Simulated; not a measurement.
# Geometry relaxation of BH2ClO (charge +1)

- system: BH2ClO, charge +1, multiplicity 2
- method: B3LYP/6-31G*, UKS

The geometry was optimised with B3LYP/6-31G*. Figures and captions count atoms from 1; the log counts them from 0 in places.

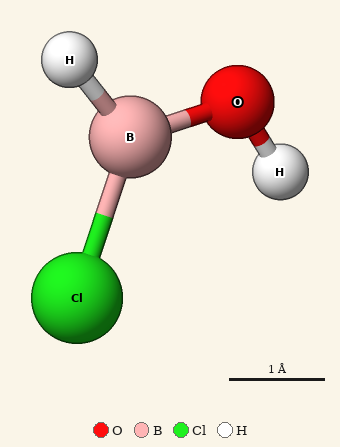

Figure 1. The input geometry (ball-and-stick view, seen at a tilt). Bond lengths as drawn: B–Cl 1.79 Å, B–H 1.19 Å, B–O 1.34 Å and H–O 0.97 Å.

Input:
```yaml
crystal:
  periodic: [false, false, false]
  atoms:
    - {symbol: O, position_ang: [-0.865438, -0.626646, -0.000291]}
    - {symbol: B, position_ang: [0.379582, -0.140563, 0.139364]}
    - {symbol: Cl, position_ang: [0.795827, 1.509824, -0.398842]}
    - {symbol: H, position_ang: [-1.481942, 0.001382, -0.410938]}
    - {symbol: H, position_ang: [1.221870, -0.817697, 0.629307]}
basis:
  gaussian:
    orbitals: "6-31G*"
hamiltonian:
  xc: {name: B3LYP}
total_charge: 1
relax: {}
magnetization:
  spin_polarized: true
  initial_magnetization: 1
```

Run on 1 thread of Arm Neoverse V2, 112 GiB of memory available, shared host.

Launched with:
```bash
dft run job.yaml --threads 1 --pin off --max-ram 3480MiB --events-out events.jsonl --progress --plain --runs-dir runs
```

What the program printed:
```
The last accepted step is kept in runs//last_step.txt (removed where the run ends without a failure and the disk answers)
Functional definition: B3LYP
  name "B3LYP"
  parameter a0 = 0.2
  parameter ax = 0.72
  parameter ac = 0.81
  exchange = (1 - a0 - ax)*slater_x + ax*b88_x + a0*exact_x
  correlation = (1 - ac)*vwn_rpa_c + ac*lyp_c
558 factors; integrals over basis functions are off by at most 3.0e-4 eV
mean field evaluation 1: about -15258.8123 eV, gradient 5.3e1 eV
mean field evaluation 2: about -15194.2200 eV, gradient 1.2e2 eV
mean field evaluation 4: about -15268.9729 eV, gradient 4.4e0 eV
mean field evaluation 8: about -15269.0805 eV, gradient 1.8e-1 eV
mean field evaluation 16: about -15269.0809 eV, gradient 4.1e-4 eV
mean field evaluation 32: about -15269.0659 eV, gradient 1.1e0 eV
mean field -15269.08086977 eV, -561.1283722095 hartree, gradient 3.8e-7 eV, S^2 0.753043; 7 other end points of the search recorded, 0 dependent functions left out
the calculation of the forces begins
reference -15269.08102464 eV, -561.1283779006 hartree; 16, 15 occupied and 37, 38 virtual orbitals, 558 factors
relax step   1: F+E_penalty+E_count = -15269.08086977 eV  Δ(F+E_penalty+E_count) = +0.000e0 eV  max|allowed force component| = 2.210e0 eV/Å  Δτ_max = 0.0000 Å  (166 SCF iters, accepted)
these checks for a lower state are left out or cut short: starts, cluster_reference, orbital_swaps, neighbouring_geometries, increment
558 factors; integrals over basis functions are off by at most 3.3e-4 eV
mean field -15269.25177058 eV, -561.1346526981 hartree, gradient 1.6e-5 eV, S^2 0.753580; 0 other end points of the search recorded, 0 dependent functions left out
the calculation of the forces begins
reference -15269.25192643 eV, -561.1346584256 hartree; 16, 15 occupied and 37, 38 virtual orbitals, 558 factors
relax step   2: F+E_penalty+E_count = -15269.25177058 eV  Δ(F+E_penalty+E_count) = -1.709e-1 eV  max|allowed force component| = 2.426e0 eV/Å  Δτ_max = 0.0883 Å  (42 SCF iters, accepted)
these checks for a lower state are left out or cut short: starts, cluster_reference, orbital_swaps, neighbouring_geometries, increment
558 factors; integrals over basis functions are off by at most 3.8e-4 eV
mean field evaluation 64: about -15269.2668 eV, gradient 7.5e-1 eV
mean field -15269.31025812 eV, -561.1368020757 hartree, gradient 1.1e-5 eV, S^2 0.754085; 0 other end points of the search recorded, 0 dependent functions left out
the calculation of the forces begins
reference -15269.31041451 eV, -561.1368078228 hartree; 16, 15 occupied and 37, 38 virtual orbitals, 558 factors
relax step   3: F+E_penalty+E_count = -15269.31025812 eV  Δ(F+E_penalty+E_count) = -5.849e-2 eV  max|allowed force component| = 4.886e0 eV/Å  Δτ_max = 0.1982 Å  (38 SCF iters, accepted)
these checks for a lower state are left out or cut short: starts, cluster_reference, orbital_swaps, neighbouring_geometries, increment
558 factors; integrals over basis functions are off by at most 3.7e-4 eV
mean field -15269.47594544 eV, -561.1428909723 hartree, gradient 2.7e-5 eV, S^2 0.753444; 0 other end points of the search recorded, 0 dependent functions left out
the calculation of the forces begins
reference -15269.47610096 eV, -561.1428966877 hartree; 16, 15 occupied and 37, 38 virtual orbitals, 558 factors
relax step   4: F+E_penalty+E_count = -15269.47594544 eV  Δ(F+E_penalty+E_count) = -1.657e-1 eV  max|allowed force component| = 8.951e-1 eV/Å  Δτ_max = 0.0995 Å  (34 SCF iters, accepted)
these checks for a lower state are left out or cut short: starts, cluster_reference, orbital_swaps, neighbouring_geometries, increment
558 factors; integrals over basis functions are off by at most 4.0e-4 eV
mean field -15269.50750856 eV, -561.1440508955 hartree, gradient 2.4e-5 eV, S^2 0.753798; 0 other end points of the search recorded, 0 dependent functions left out
the calculation of the forces begins
reference -15269.50766457 eV, -561.1440566289 hartree; 16, 15 occupied and 37, 38 virtual orbitals, 558 factors
relax step   5: F+E_penalty+E_count = -15269.50750856 eV  Δ(F+E_penalty+E_count) = -3.156e-2 eV  max|allowed force component| = 6.630e-1 eV/Å  Δτ_max = 0.0454 Å  (35 SCF iters, accepted)
these checks for a lower state are left out or cut short: starts, cluster_reference, orbital_swaps, neighbouring_geometries, increment
558 factors; integrals over basis functions are off by at most 3.9e-4 eV
mean field -15269.53647896 eV, -561.1451155383 hartree, gradient 2.0e-5 eV, S^2 0.753894; 0 other end points of the search recorded, 0 dependent functions left out
the calculation of the forces begins
reference -15269.53663483 eV, -561.1451212663 hartree; 16, 15 occupied and 37, 38 virtual orbitals, 558 factors
relax step   6: F+E_penalty+E_count = -15269.53647896 eV  Δ(F+E_penalty+E_count) = -2.897e-2 eV  max|allowed force component| = 1.383e-1 eV/Å  Δτ_max = 0.0365 Å  (35 SCF iters, accepted)
these checks for a lower state are left out or cut short: starts, cluster_reference, orbital_swaps, neighbouring_geometries, increment
558 factors; integrals over basis functions are off by at most 4.0e-4 eV
mean field evaluation 96: about -15269.5385 eV, gradient 1.2e-4 eV
mean field -15269.53851197 eV, -561.1451902500 hartree, gradient 2.0e-5 eV, S^2 0.753835; 0 other end points of the search recorded, 0 dependent functions left out
the calculation of the forces begins
reference -15269.53866773 eV, -561.1451959739 hartree; 16, 15 occupied and 37, 38 virtual orbitals, 558 factors
relax step   7: F+E_penalty+E_count = -15269.53851197 eV  Δ(F+E_penalty+E_count) = -2.033e-3 eV  max|allowed force component| = 1.483e-1 eV/Å  Δτ_max = 0.0173 Å  (34 SCF iters, accepted)
these checks for a lower state are left out or cut short: starts, cluster_reference, orbital_swaps, neighbouring_geometries, increment
558 factors; integrals over basis functions are off by at most 4.0e-4 eV
mean field -15269.53881400 eV, -561.1452013493 hartree, gradient 2.7e-5 eV, S^2 0.753822; 0 other end points of the search recorded, 0 dependent functions left out
the calculation of the forces begins
reference -15269.53896959 eV, -561.1452070674 hartree; 16, 15 occupied and 37, 38 virtual orbitals, 558 factors
relax step   8: F+E_penalty+E_count = -15269.53881400 eV  Δ(F+E_penalty+E_count) = -3.020e-4 eV  max|allowed force component| = 2.754e-2 eV/Å  Δτ_max = 0.0040 Å  (28 SCF iters, accepted)
these checks for a lower state are left out or cut short: starts, cluster_reference, orbital_swaps, neighbouring_geometries, increment
558 factors; integrals over basis functions are off by at most 4.0e-4 eV
mean field -15269.53880140 eV, -561.1452008864 hartree, gradient 2.2e-5 eV, S^2 0.753819; 0 other end points of the search recorded, 0 dependent functions left out
the calculation of the forces begins
reference -15269.53895704 eV, -561.1452066060 hartree; 16, 15 occupied and 37, 38 virtual orbitals, 558 factors
relax step   9: F+E_penalty+E_count = -15269.53880140 eV  Δ(F+E_penalty+E_count) = +1.260e-5 eV  max|allowed force component| = 5.630e-2 eV/Å  Δτ_max = 0.0024 Å  (27 SCF iters, rejected (line search))
these checks for a lower state are left out or cut short: starts, cluster_reference, orbital_swaps, neighbouring_geometries, increment
558 factors; integrals over basis functions are off by at most 4.0e-4 eV
mean field -15269.53883140 eV, -561.1452019889 hartree, gradient 3.6e-5 eV, S^2 0.753819; 0 other end points of the search recorded, 0 dependent functions left out
the calculation of the forces begins
reference -15269.53898702 eV, -561.1452077078 hartree; 16, 15 occupied and 37, 38 virtual orbitals, 558 factors
relax step  10: F+E_penalty+E_count = -15269.53883140 eV  Δ(F+E_penalty+E_count) = -1.740e-5 eV  max|allowed force component| = 1.992e-3 eV/Å  Δτ_max = 0.0012 Å  (24 SCF iters, accepted)
558 factors; integrals over basis functions are off by at most 4.0e-4 eV
mean field evaluation 128: about -15269.5388 eV, gradient 2.6e-3 eV
```

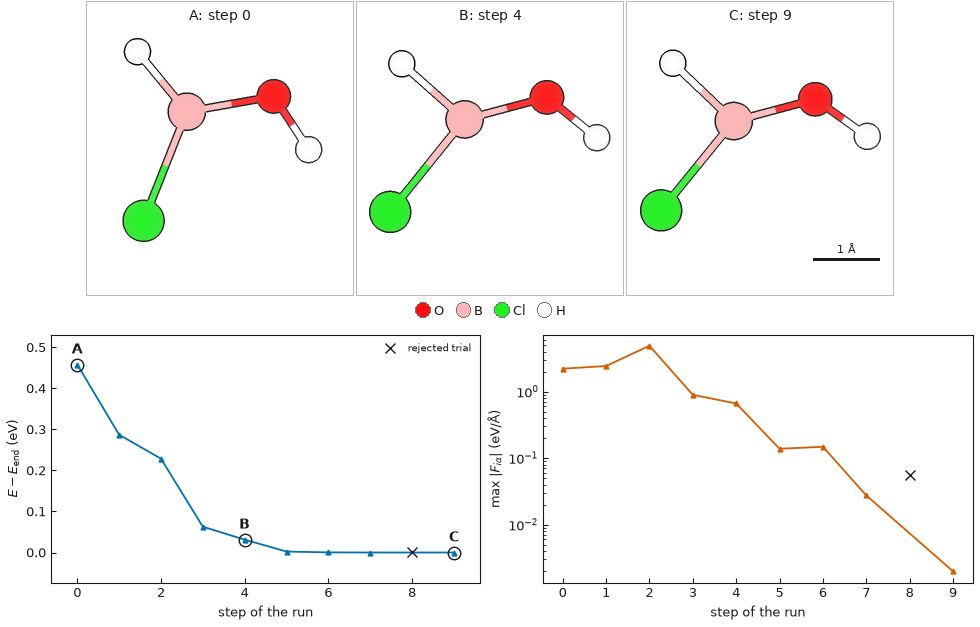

Figure 2. Frames of the relaxation (ball-and-stick view, seen on its broad side) above the curves, on which the letters mark them (the first geometry is step 0 here and step 1 in the log).

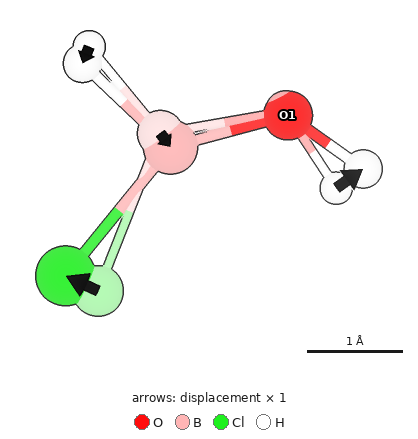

Figure 3. Start (faint) and end (solid) with the displacements as black arrows, at true length (ball-and-stick view, seen on its broad side). The two geometries are laid on each other by the best rigid fit. The atom that moves furthest after the best rigid fit is Cl3 (0.38 Å). By element the largest moves are Cl 0.38 Å, H 0.35 Å, B 0.18 Å, O 0.05 Å. Among the contacts that change: B2–H5 1.187 → 1.284 Å, O1–B2 1.344 → 1.282 Å, B2–Cl3 1.785 → 1.750 Å, O1–H4 0.971 → 0.976 Å. Among the angles that change: Cl3–B2–H5 119.1° → 94.4°, O1–B2–Cl3 121.3° → 143.9°, B2–O1–H4 113.5° → 129.6°. After 9 geometry steps the energy has fallen by 0.458 eV. The largest force component goes from 2.2 to 0.002 eV/Å. The line search rejected the trial step at point 8 (counted from 0) and went back. (Atoms are counted from 1 in the order of the input.)

```
mean field -15269.53883140 eV, -561.1452019889 hartree, gradient 3.6e-5 eV, S^2 0.753819; 3 other end points of the search recorded, 0 dependent functions left out
the calculation of the forces begins
reference -15269.53898702 eV, -561.1452077078 hartree; 16, 15 occupied and 37, 38 virtual orbitals, 558 factors
Total energy: -15269.53898702 eV, -561.1452077078 hartree
Atom 0 at    -0.892404    -0.591923    -0.021113 Å, force    -0.000709     0.001992    -0.001044 eV/Å
Atom 1 at     0.258152    -0.032658     0.064654 Å, force    -0.000540    -0.000993     0.000497 eV/Å
Atom 2 at     1.145626     1.436023    -0.276900 Å, force     0.000465     0.000153    -0.000003 eV/Å
Atom 3 at    -1.728995    -0.242136    -0.380820 Å, force    -0.000030    -0.001305     0.000476 eV/Å
Atom 4 at     1.267520    -0.643005     0.572778 Å, force     0.000815     0.000153     0.000075 eV/Å
Dipole moment:    -0.253332    -0.120532    -0.019915 e Å
```

Trajectory as extended XYZ (Å, eV, eV/Å), 10 frames, from step=1 to step=10:
```
5
Properties=species:S:1:pos:R:3:forces:R:3 step=1 energy=-15269.08087
O    -0.8654   -0.6266   -0.0003    1.1977   0.5869   0.0875
B     0.3796   -0.1406    0.1394   -2.2096  -0.6983  -0.3125
Cl    0.7958    1.5098   -0.3988    0.6650   0.2780   0.0674
H    -1.4819    0.0014   -0.4109   -0.5847  -0.2059  -0.0744
H     1.2219   -0.8177    0.6293    0.9316   0.0393   0.2320
5
Properties=species:S:1:pos:R:3:forces:R:3 step=2 energy=-15269.25177
O    -0.8828   -0.6307   -0.0033    1.3867   0.6218   0.1239
B     0.3474   -0.1349    0.1286   -2.4262  -0.3854  -0.4930
Cl    0.8807    1.5060   -0.3748    0.5851  -0.0510   0.1755
H    -1.5457   -0.0408   -0.4113   -0.2260  -0.2777   0.0491
H     1.2503   -0.7732    0.6194    0.6805   0.0922   0.1445
5
Properties=species:S:1:pos:R:3:forces:R:3 step=3 energy=-15269.31026
O    -0.8839   -0.6320   -0.0031   -4.5231  -0.8233  -0.8779
B     0.2268   -0.1228    0.0918    4.8858   2.2881   0.3984
Cl    1.0676    1.4793   -0.3146   -0.4107  -0.9852   0.2782
H    -1.6528   -0.1361   -0.4023    0.4138  -0.7681   0.4119
H     1.2922   -0.6620    0.5868   -0.3658   0.2885  -0.2106
5
Properties=species:S:1:pos:R:3:forces:R:3 step=4 energy=-15269.47595
O    -0.9324   -0.6419   -0.0121    0.8951   0.7850  -0.0708
B     0.2457   -0.0917    0.0846   -0.4339   0.2577  -0.2166
Cl    1.1533    1.4443   -0.2781   -0.5352  -0.6209   0.1019
H    -1.7162   -0.1912   -0.3975    0.1443  -0.2120   0.1217
H     1.2995   -0.5932    0.5617   -0.0702  -0.2099   0.0638
5
Properties=species:S:1:pos:R:3:forces:R:3 step=5 energy=-15269.50751
O    -0.9136   -0.6225   -0.0147    0.6194   0.5508  -0.0520
B     0.2502   -0.0580    0.0726   -0.0657   0.1579  -0.0795
Cl    1.1579    1.4599   -0.2830   -0.4761  -0.6630   0.1342
H    -1.7242   -0.2204   -0.3881    0.0519  -0.0944   0.0509
H     1.2795   -0.6327    0.5719   -0.1295   0.0488  -0.0536
5
Properties=species:S:1:pos:R:3:forces:R:3 step=6 energy=-15269.53648
O    -0.8902   -0.5949   -0.0193   -0.1113   0.0692  -0.0568
B     0.2645   -0.0422    0.0701   -0.0438   0.0946  -0.0488
Cl    1.1302    1.4474   -0.2855   -0.0130  -0.1383   0.0509
H    -1.7219   -0.2289   -0.3841    0.1379  -0.0746   0.0660
H     1.2673   -0.6550    0.5774    0.0302   0.0492  -0.0113
5
Properties=species:S:1:pos:R:3:forces:R:3 step=7 energy=-15269.53851
O    -0.8919   -0.5912   -0.0213   -0.1483   0.0119  -0.0441
B     0.2593   -0.0355    0.0661    0.0499   0.0457  -0.0047
Cl    1.1426    1.4376   -0.2783    0.0004  -0.0262   0.0104
H    -1.7305   -0.2398   -0.3822    0.1165  -0.0464   0.0492
H     1.2704   -0.6448    0.5742   -0.0186   0.0149  -0.0108
5
Properties=species:S:1:pos:R:3:forces:R:3 step=8 energy=-15269.53881
O    -0.8922   -0.5925   -0.0208   -0.0115  -0.0051  -0.0011
B     0.2576   -0.0324    0.0644    0.0275   0.0033   0.0062
Cl    1.1453    1.4360   -0.2770   -0.0013  -0.0004  -0.0002
H    -1.7279   -0.2416   -0.3808   -0.0157   0.0002  -0.0043
H     1.2671   -0.6431    0.5727    0.0009   0.0021  -0.0006
5
Properties=species:S:1:pos:R:3:forces:R:3 step=9 energy=-15269.53880 accepted=F
O    -0.8928   -0.5912   -0.0215    0.0533   0.0129   0.0095
B     0.2588   -0.0325    0.0649   -0.0563  -0.0227  -0.0071
Cl    1.1459    1.4361   -0.2769    0.0050   0.0040   0.0000
H    -1.7300   -0.2429   -0.3808   -0.0007   0.0054  -0.0022
H     1.2680   -0.6433    0.5729   -0.0013   0.0004  -0.0002
5
Properties=species:S:1:pos:R:3:forces:R:3 step=10 energy=-15269.53883
O    -0.8924   -0.5919   -0.0211   -0.0007   0.0020  -0.0010
B     0.2582   -0.0327    0.0647   -0.0005  -0.0010   0.0005
Cl    1.1456    1.4360   -0.2769    0.0005   0.0002   0.0000
H    -1.7290   -0.2421   -0.3808    0.0000  -0.0013   0.0005
H     1.2675   -0.6430    0.5728    0.0008   0.0002   0.0001
```

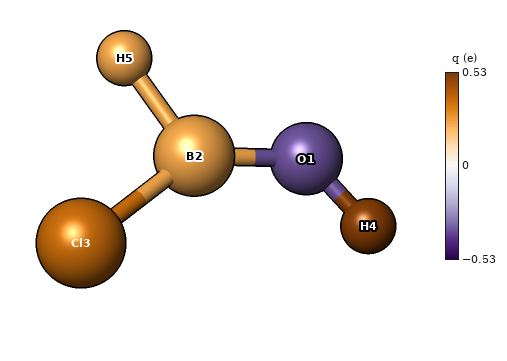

Figure 4. Mulliken charges, as the colour of each atom (ball-and-stick view, seen at a tilt; atoms are numbered from 1 in the order of the input; Mulliken charges depend strongly on the basis). By element: O −0.36, B +0.24, Cl +0.37 and H +0.24 to +0.51 e.

Results in brief:

- outcome: converged
- total energy: −561.145208 hartree
- basis functions: 53
- largest force: 0.002 eV/Å
- ⟨S²⟩: 0.754
- SCF solution under orbital rotations: stable
- wall time: 27 s
- peak memory: 0.13 GiB
